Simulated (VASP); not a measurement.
# Ba: surface energy and work function by face, part 2 of 6

How do surface energy, work function and relaxation of Ba depend on the face?

VASP 6.6.1; PBE; plane waves and PAW (Ba_sv).

So far. Step 3 (The bulk reference, job self-consistent run, k-mesh …): The run ends at a pressure of 0.03 GPa.

### Step 4. Surface relaxation, 7 atoms, face Ba(110)

System of this step: Ba(110). The cell holds 7 atoms: 7 Ba. Its edges and angles: a = 5.023 Å, b = 4.350 Å, c = 36.311 Å, α = 90.0°, β = 90.0°, γ = 54.7°. It derives from Ba. 7 layers of bcc Ba, cut at this functional's lattice. Vacuum lies along c.

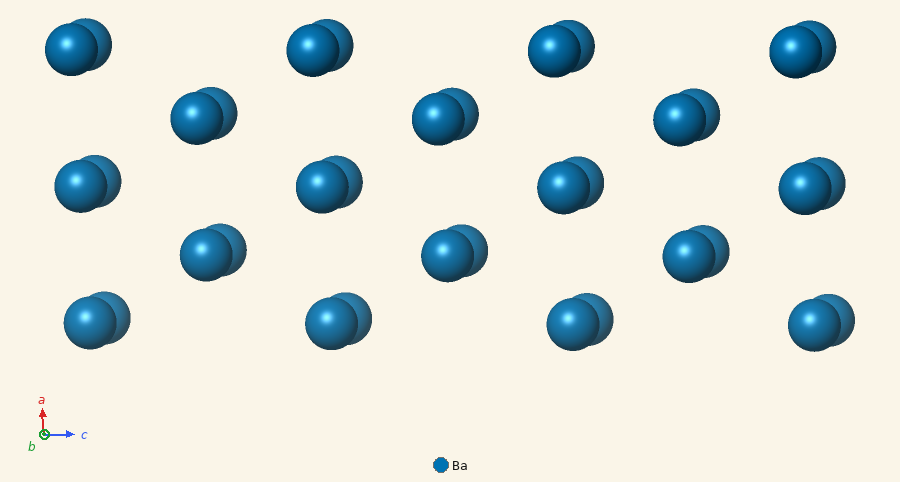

The cell of this step (barium blue). 2×1×1 cells are drawn. Some periodic images of atoms are drawn too.

All atoms relax at the fixed cell.

Contents of INCAR:

```
SYSTEM = Ba
PREC = Normal
ENCUT = 320
EDIFF = 1E-05
NELM = 120
ISMEAR = 1
SIGMA = 0.15
LREAL = .FALSE.
ALGO = Fast
GGA = PE
NBANDS = 43
LORBIT = 11
LWAVE = .FALSE.
LCHARG = .FALSE.
KPAR = 4
LASPH = .TRUE.
IBRION = 2
NSW = 40
ISIF = 2
EDIFFG = -0.03
POTIM = 0.4
MAXMIX = 40
```

Contents of POSCAR:

```
Ba
1.0
    5.0230657666      0.0000000000      0.0000000000
    2.5115328833      3.5518438659      0.0000000000
    0.0000000000      0.0000000000     36.3110631955
Ba
7
Direct
    0.0000000000      0.0000000000      0.2065486200
    0.5000000000      0.0000000000      0.3043657500
    0.0000000000      0.0000000000      0.4021828700
    0.5000000000      0.0000000000      0.5000000000
    0.0000000000      0.0000000000      0.5978171300
    0.5000000000      0.0000000000      0.6956342500
    0.0000000000      0.0000000000      0.7934513800
```

Contents of KPOINTS:

```
Automatic mesh
0
Gamma
9 9 1
0 0 0
```

PAW data sets: Ba_sv (PBE family, release 64).

Command:

```bash
$ mpirun -np 4 vasp_std
```

The program printed:

```text
[banner, memory and clock lines left out]
running    4 mpi-ranks, on    1 nodes
 distrk:  each k-point on    1 cores,    4 groups
 distr:  one band on    1 cores,    1 groups

 POSCAR found type information on POSCAR Ba
 POSCAR found :  1 types and       7 ions
 LDA part: xc-table for (Slater+PW92), standard interpolation
 POSCAR, INCAR and KPOINTS ok, starting setup
 FFT: planning ... GRIDC
 FFT: planning ... GRID_SOFT
 FFT: planning ... GRID
 WAVECAR not read
 entering main loop
       N       E                     dE             d eps       ncg     rms          rms(c)
DAV:   1     0.557282168579E+03    0.55728E+03   -0.21791E+04  2430   0.870E+02
DAV:   2     0.500803522310E+02   -0.50720E+03   -0.50192E+03  2860   0.237E+02
DAV:   3    -0.998038242806E+01   -0.60061E+02   -0.59331E+02  3001   0.805E+01
DAV:   4    -0.135895730184E+02   -0.36092E+01   -0.35764E+01  3449   0.182E+01
DAV:   5    -0.137090046923E+02   -0.11943E+00   -0.11840E+00  3361   0.296E+00    0.464E+00
RMM:   6    -0.164698736680E+02   -0.27609E+01   -0.13213E+01  2584   0.396E+00    0.553E+00
RMM:   7    -0.128456711627E+02    0.36242E+01   -0.13998E+00  2551   0.242E+00    0.260E+00
RMM:   8    -0.126208212054E+02    0.22485E+00   -0.80429E-01  2587   0.174E+00    0.123E+00
RMM:   9    -0.126062933485E+02    0.14528E-01   -0.72939E-01  2672   0.117E+00    0.398E-01
RMM:  10    -0.126303460287E+02   -0.24053E-01   -0.31867E-01  2797   0.611E-01    0.234E-01
RMM:  11    -0.126384352798E+02   -0.80893E-02   -0.11916E-01  2719   0.410E-01    0.179E-01
RMM:  12    -0.126463650506E+02   -0.79298E-02   -0.72164E-02  2595   0.256E-01    0.878E-02
RMM:  13    -0.126510530893E+02   -0.46880E-02   -0.41679E-02  2463   0.164E-01    0.488E-02
RMM:  14    -0.126534082673E+02   -0.23552E-02   -0.26530E-02  2372   0.122E-01    0.316E-02
RMM:  15    -0.126549610248E+02   -0.15528E-02   -0.15317E-02  2106   0.805E-02    0.198E-02
RMM:  16    -0.126559058871E+02   -0.94486E-03   -0.10006E-02  2091   0.672E-02    0.102E-02
RMM:  17    -0.126568455740E+02   -0.93969E-03   -0.65534E-03  2003   0.495E-02    0.152E-02
RMM:  18    -0.126573946740E+02   -0.54910E-03   -0.45162E-03  1982   0.385E-02    0.991E-03
RMM:  19    -0.126577835118E+02   -0.38884E-03   -0.29193E-03  1769   0.288E-02    0.749E-03
RMM:  20    -0.126580071906E+02   -0.22368E-03   -0.20145E-03  1459   0.214E-02    0.747E-03
RMM:  21    -0.126581394740E+02   -0.13228E-03   -0.12910E-03  1401   0.175E-02    0.663E-03
RMM:  22    -0.126582317982E+02   -0.92324E-04   -0.93086E-04  1393   0.146E-02    0.602E-03
RMM:  23    -0.126582887355E+02   -0.56937E-04   -0.62474E-04  1744   0.163E-02    0.138E-03
RMM:  24    -0.126583329463E+02   -0.44211E-04   -0.45072E-04  1131   0.102E-02    0.144E-03
RMM:  25    -0.126583618377E+02   -0.28891E-04   -0.29263E-04   873   0.745E-03    0.158E-03
RMM:  26    -0.126583856868E+02   -0.23849E-04   -0.23886E-04   977   0.723E-03    0.549E-04
RMM:  27    -0.126584027644E+02   -0.17078E-04   -0.16819E-04   813   0.623E-03    0.862E-04
RMM:  28    -0.126584176347E+02   -0.14870E-04   -0.14710E-04   747   0.563E-03    0.142E-03
RMM:  29    -0.126584299493E+02   -0.12315E-04   -0.11910E-04   720   0.510E-03    0.219E-03
RMM:  30    -0.126584411753E+02   -0.11226E-04   -0.10539E-04   687   0.466E-03    0.311E-03
RMM:  31    -0.126584509606E+02   -0.97853E-05   -0.89733E-05   670   0.436E-03
   1 F= -.12658451E+02 E0= -.12660729E+02  d E =-.126585E+02
 curvature:   0.00 expect dE= 0.000E+00 dE for cont linesearch  0.000E+00
 trial: gam= 0.00000 g(F)=  0.638E-03 g(S)=  0.000E+00 ort = 0.000E+00 (trialstep = 0.100E+01)
 search vector abs. value=  0.638E-03
 bond charge predicted
       N       E                     dE             d eps       ncg     rms          rms(c)
DAV:   1    -0.126589187095E+02   -0.47753E-03   -0.44104E-02  2530   0.712E-01    0.344E-02
RMM:   2    -0.126615994589E+02   -0.26807E-02   -0.60395E-03  2517   0.172E-01    0.111E-01
RMM:   3    -0.126597138264E+02    0.18856E-02   -0.64279E-04  2289   0.759E-02    0.608E-02
RMM:   4    -0.126612837076E+02   -0.15699E-02   -0.81947E-04  2361   0.453E-02    0.104E-01
RMM:   5    -0.126607895406E+02    0.49417E-03   -0.15789E-04  1929   0.229E-02    0.946E-02
RMM:   6    -0.126595571488E+02    0.12324E-02   -0.48977E-04  2030   0.372E-02    0.584E-02
RMM:   7    -0.126593561295E+02    0.20102E-03   -0.19864E-04  2003   0.186E-02    0.477E-02
RMM:   8    -0.126593322495E+02    0.23880E-04   -0.28386E-05  1264   0.785E-03    0.456E-02
RMM:   9    -0.126592762278E+02    0.56022E-04   -0.20781E-05  1245   0.707E-03    0.410E-02
RMM:  10    -0.126590285337E+02    0.24769E-03   -0.26274E-04  2052   0.254E-02    0.148E-02
RMM:  11    -0.126590107580E+02    0.17776E-04   -0.15184E-04  1766   0.130E-02    0.849E-03
RMM:  12    -0.126590227478E+02   -0.11990E-04   -0.28737E-05  1075   0.775E-03    0.978E-03
RMM:  13    -0.126590237120E+02   -0.96423E-06   -0.18461E-05  1074   0.744E-03
   2 F= -.12659024E+02 E0= -.12661547E+02  d E =-.572751E-03
[...]
3 F= -.12660587E+02 E0= -.12663164E+02  d E =-.213635E-02
 curvature:  -2.91 expect dE=-0.900E-03 dE for cont linesearch -0.891E-03
 ZBRENT: increasing intervall
 opt :  10.0000  next Energy=   -12.662242 (dE=-0.379E-02)
 bond charge predicted
       N       E                     dE             d eps       ncg     rms          rms(c)
DAV:   1    -0.126601783971E+02    0.40620E-03   -0.15811E+00  2290   0.426E+00    0.200E-01
RMM:   2    -0.126616227558E+02   -0.14444E-02   -0.29404E-02  2303   0.698E-01    0.354E-02
RMM:   3    -0.126620445271E+02   -0.42177E-03   -0.50409E-03  3259   0.235E-01    0.124E-02
RMM:   4    -0.126622034992E+02   -0.15897E-03   -0.14797E-03  3285   0.105E-01    0.132E-02
RMM:   5    -0.126622615794E+02   -0.58080E-04   -0.54613E-04  3080   0.620E-02    0.169E-02
RMM:   6    -0.126622721343E+02   -0.10555E-04   -0.21778E-04  2494   0.357E-02    0.148E-02
RMM:   7    -0.126622753772E+02   -0.32429E-05   -0.15091E-04  2245   0.264E-02    0.100E-02
RMM:   8    -0.126622960021E+02   -0.20625E-04   -0.78268E-05  1894   0.172E-02    0.114E-02
RMM:   9    -0.126623223917E+02   -0.26390E-04   -0.52383E-05  1660   0.132E-02    0.147E-02
RMM:  10    -0.126622944514E+02    0.27940E-04   -0.15754E-05  1331   0.885E-03    0.963E-03
RMM:  11    -0.126622853508E+02    0.91006E-05   -0.12521E-05  1185   0.687E-03
   4 F= -.12662285E+02 E0= -.12664954E+02  d E =-.383439E-02
 curvature:  -5.41 expect dE=-0.389E-03 dE for cont linesearch -0.226E-03
 trial: gam=-0.14323 g(F)=  0.719E-04 g(S)=  0.000E+00 ort = 0.163E-03 (trialstep = 0.280E+01)
 search vector abs. value=  0.383E-04
 reached required accuracy - stopping structural energy minimisation
```

Run time: 2.6 min. Hardware: 4 MPI ranks of AMD EPYC 9R45, shared host; peak memory 1.7 GiB.

OUTCAR, selected parts (step 4):

```text
  LATTYP: Found a base centered orthorhombic cell.
 ALAT       =     5.0230657666
 B/A-ratio  =     1.4142135624
 C/A-ratio  =     7.2288647776

 Subroutine GETGRP returns: Found  8 space group operations
 (whereof  8 operations were pure point group operations)

The static configuration has the point symmetry D_2h.

 Found     25 irreducible k-points:

   k-points           NKPTS =     25   k-points in BZ     NKDIM =     25   number of bands    NBANDS=     43

   dimension x,y,z NGX =    24 NGY =   20 NGZ =  160
   dimension x,y,z NGXF=    48 NGYF=   40 NGZF=  320

   ENCUT  =  320.0 eV  23.52 Ry    4.85 a.u.   7.33  6.34 52.96*2*pi/ulx,y,z

   NELECT =      70.0000    total number of electrons

 E-fermi :   0.4412

 k-point     1 :       0.0000    0.0000    0.0000
  band No.  band energies     occupation
    ...
     31      -1.7683      2.00000
     32      -1.3946      2.00000
     33      -0.9918      2.00000
     34      -0.6737      2.00000
     35      -0.4943      2.00000
     36       0.8490     -0.00082
     37       0.8584     -0.00060
     38       1.1384     -0.00000
     39       1.1789     -0.00000
     40       1.3020     -0.00000
    ...

 k-point     2 :       0.1111    0.0000    0.0000
  band No.  band energies     occupation
    ...
     31      -1.6107      2.00000
     32      -1.2422      2.00000
     33      -0.8385      2.00000
     34      -0.5104      2.00000
     35      -0.3228      2.00000
     36       0.8832     -0.00025
     37       0.8862     -0.00022
     38       1.1370     -0.00000
     39       1.1686     -0.00000
     40       1.2477     -0.00000
    ...

  Total       -0.2926061      0.2603907     -0.1650748      0.0000000      0.0000000      0.0000000
  in kB       -0.7236562      0.6439830     -0.4082533      0.0000000      0.0000000      0.0000000
  external PRESSURE =      -0.1626422 kB  Pullay stress =       0.0000000 kB

  energy-cutoff  :      320.00
  volume of cell :      647.83
      direct lattice vectors                 reciprocal lattice vectors
     5.023065767  0.000000000  0.000000000     0.199081606 -0.140771954  0.000000000
     2.511532883  3.551843866  0.000000000     0.000000000  0.281543907  0.000000000
     0.000000000  0.000000000 36.311063195     0.000000000  0.000000000  0.027539816

 POSITION                                       TOTAL-FORCE (eV/Angst)
 -----------------------------------------------------------------------------------
      5.02307      0.00000      7.52102         0.000000      0.000000      0.024070
      5.02307      3.55184     11.02422         0.000000      0.000000     -0.013633
      5.02307      0.00000     14.60879        -0.000000      0.000000     -0.012920
      2.51153      0.00000     18.15553         0.000000      0.000000      0.000000
      5.02307      0.00000     21.70227         0.000000      0.000000      0.012920
      2.51153      0.00000     25.28684        -0.000000      0.000000      0.013633
      5.02307      0.00000     28.79004         0.000000      0.000000     -0.024070
 -----------------------------------------------------------------------------------
    total drift:                               -0.000000      0.000000     -0.000000

  FREE ENERGIE OF THE ION-ELECTRON SYSTEM (eV)
  ---------------------------------------------------
  free  energy   TOTEN  =       -12.6622853508 eV

  energy  without entropy=      -12.6702926152  energy(sigma->0) =      -12.66495444

 total charge
# of ion       s       p       d       tot
------------------------------------------
    1        2.074   5.551   0.252   7.877
    2        2.067   5.549   0.277   7.894
    3        2.068   5.551   0.270   7.889
    4        2.068   5.550   0.274   7.892
    5        2.068   5.551   0.270   7.889
    6        2.067   5.549   0.277   7.894
    7        2.074   5.551   0.252   7.877
--------------------------------------------------
tot         14.487  38.853   1.871  55.211

[... 1 part as in an earlier step ...]

[... 7 further parts left out ...]
```

CONTCAR:

```
Ba
   1.00000000000000
     5.0230657666000003    0.0000000000000000    0.0000000000000000
     2.5115328833000001    3.5518438659000000    0.0000000000000000
     0.0000000000000000    0.0000000000000000   36.3110631954999974
  Ba
     7
Direct
     1.0000000000000000    0.0000000000000000    0.2071275419586591
     0.5000000000000000    1.0000000000000000    0.3036050757645543
     1.0000000000000000    0.0000000000000000    0.4023234967481846
     0.5000000000000000    0.0000000000000000    0.5000000000000000
     1.0000000000000000    0.0000000000000000    0.5976765032518154
     0.5000000000000000    0.0000000000000000    0.6963949242354457
     1.0000000000000000    0.0000000000000000    0.7928724580413410
```

The run keeps the 8 symmetry operations of its start, so it cannot find a distortion of lower symmetry.

The steps of the relaxation:

| step | energy less that of the first step (eV) | largest force (eV/Å) |
| --- | --- | --- |
| 1 | 0.0000 | 0.0716 |
| 2 | -0.0006 | 0.0636 |
| 3 | -0.0021 | 0.0498 |
| 4 | -0.0038 | 0.0241 |

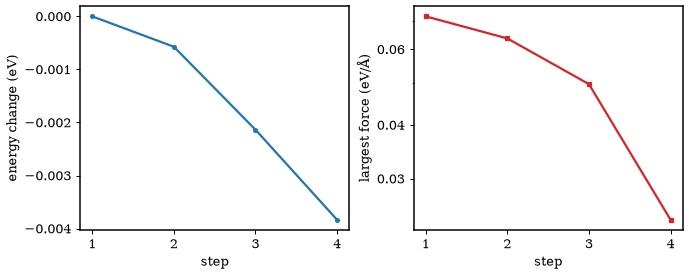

Energy and largest force along the relaxation.

The atoms that moved most (Å):

| atom | dx | dy | dz | length |
| --- | --- | --- | --- | --- |
| Ba6 | 0.000 | 0.000 | 0.028 | 0.028 |
| Ba2 | 0.000 | 0.000 | -0.028 | 0.028 |
| Ba7 | 0.000 | 0.000 | -0.021 | 0.021 |
| Ba1 | 0.000 | 0.000 | 0.021 | 0.021 |
| Ba5 | 0.000 | 0.000 | -0.005 | 0.005 |
| Ba3 | 0.000 | 0.000 | 0.005 | 0.005 |

The relaxed structure:

```xyz
7
Lattice="5.0231 0.0000 0.0000 2.5115 3.5518 0.0000 0.0000 0.0000 36.3111" Properties=species:S:1:pos:R:3
Ba    0.0000    0.0000    7.5210
Ba    2.5115    0.0000   11.0242
Ba    0.0000    0.0000   14.6088
Ba    2.5115    0.0000   18.1555
Ba    0.0000    0.0000   21.7023
Ba    2.5115    0.0000   25.2868
Ba    0.0000    0.0000   28.7900
```

This step gave:

```yaml
electronic_cycles: 63
electrons: 70
free_energy_toten: -12.66 eV
energy_at_zero_smearing: -12.66 eV
fermi_energy: 0.4412 eV
```

The run ended after 4 ionic steps, 0.004 eV below its first step, once the forces on the free atoms met EDIFFG = -0.03.

(Continued in part 3 of 6.)

[Lines on the potential files, build, host, timing and source positions are cut from VASP's logs without a mark.]

[Logs are printed without paths, hosts, clocks, repeated set-up lines and the standing remarks that a program may print on its own settings, such as how far it seeks lower states.]

[Hosts, paths, dates, database ids (printed as entryN), source tags and the programs' standing remarks are cut or masked in the printed files.]

[Runs that stopped without an error message from VASP are left out.]

[In band tables of VASP the shares of atoms and orbitals are scaled to a sum of 1 inside the atoms' spheres.]
